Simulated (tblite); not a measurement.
**Run report: CHF₄Si, energy and gradient calculation**

CHF₄Si, multiplicity 4, SMILES F[SiH]C(F)(F)F, computed with GFN1-xTB, R-SCC (tblite 0.8.0).

The geometry is that of the parent species in another charge or spin state. The geometry comes from this level: GFN2-xTB.

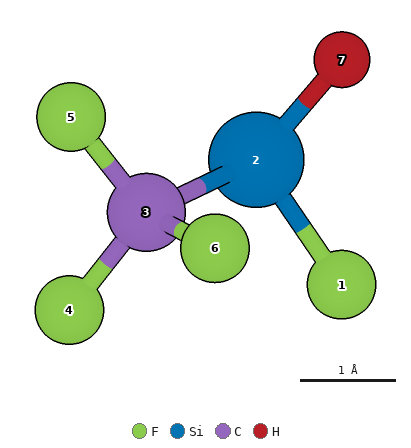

**Figure 1.** The input geometry (ball-and-stick view, seen at a tilt; atoms are numbered from 1 in the order of the input). Bond lengths as drawn: C–F 1.34 to 1.35 Å, C–Si 1.96 Å, F–Si 1.61 Å and H–Si 1.45 Å.

The input (xtb_job.py)
```python
import json
import numpy as np
from tblite.interface import Calculator

symbols = ["F", "Si", "C", "F", "F", "F", "H"]
numbers = np.array([9, 14, 6, 9, 9, 9, 1])
positions = np.array([  # bohr
    [-0.603805, -3.679278, 1.488462],
    [1.095795, -2.021138, -0.416458],
    [-0.684327, 1.216965, -0.459940],
    [-3.046446, 1.086196, -1.370467],
    [0.539536, 2.956042, -1.858035],
    [-0.864795, 2.206917, 1.883282],
    [3.564042, -1.765703, 0.733157],
])

calculator = Calculator("GFN1-xTB", numbers, positions, charge=0, uhf=3)
calculator.set("verbosity", 0)
calculator.set("accuracy", 0.1)
sp = calculator.singlepoint()

print(f"total energy: {sp.get('energy') * 27.211386:.8f} eV")
eps = np.atleast_2d(sp.get("orbital-energies")) * 27.211386
occ = np.atleast_2d(sp.get("orbital-occupations"))
filled = occ.sum(axis=0) if eps.shape[0] == 1 else occ[0]
homo = np.nonzero(filled > 0.5)[0].max()
print(f"HOMO {eps[0, homo]:.4f} eV")
if homo + 1 < eps.shape[1]:
    print(f"LUMO {eps[0, homo + 1]:.4f} eV, gap {eps[0, homo + 1] - eps[0, homo]:.4f} eV")
mu = sp.get("dipole") * 2.541746
print(f"|mu|: {np.linalg.norm(mu):.4f} D, components " + " ".join(f"{c:.4f}" for c in mu))
q = sp.get("charges")
g = sp.get("gradient")
print("atom     charge      dE/dx        dE/dy        dE/dz   (Eh/bohr)")
for i, s in enumerate(symbols):
    print(f"{s:<2}{i + 1:<3} {q[i]:9.4f} {g[i, 0]:12.7f} {g[i, 1]:12.7f} {g[i, 2]:12.7f}")
print(f"gradient norm {np.linalg.norm(g):.6f} Eh/bohr")
out = {k: np.asarray(sp.get(k)).tolist() for k in ("energy", "gradient", "charges", "dipole", "orbital-energies", "orbital-occupations")}
out.update(symbols=symbols, positions=(positions * 0.529177210903).tolist())
json.dump(out, open("results.json", "w"))
```

Launched with:
```bash
python xtb_job.py
```

Log
```
total energy: -675.05222220 eV
HOMO -5.2253 eV
LUMO -4.5977 eV, gap 0.6276 eV
|mu|: 1.3807 D, components 0.5852 0.9598 0.8016
atom     charge      dE/dx        dE/dy        dE/dz   (Eh/bohr)
F 1     -0.2342    0.0277695    0.0022203   -0.0338427
Si2      0.1087   -0.0510228    0.0226576    0.0665636
C 3      0.6301    0.0321480   -0.0236909   -0.0323065
F 4     -0.1898   -0.0010234   -0.0002029    0.0101068
F 5     -0.2055    0.0015285    0.0016433    0.0027763
F 6     -0.1967   -0.0069445   -0.0001470    0.0016522
H 7      0.0874   -0.0024553   -0.0024804   -0.0149498
gradient norm 0.111848 Eh/bohr
```

Results in brief

```csv
quantity,value
outcome,converged
total energy,−24.807712 hartree
basis functions,31
largest force,4.467 eV/Å
dipole moment,1.38 D
hardware,"1 thread of Intel Xeon @ 2.50GHz (Skylake/Cascade Lake), 189 GiB of memory available, shared host"
wall time,0.64 s
peak memory,0.067 GiB
```

The record of the run, not the program, notes: no spin polarisation.
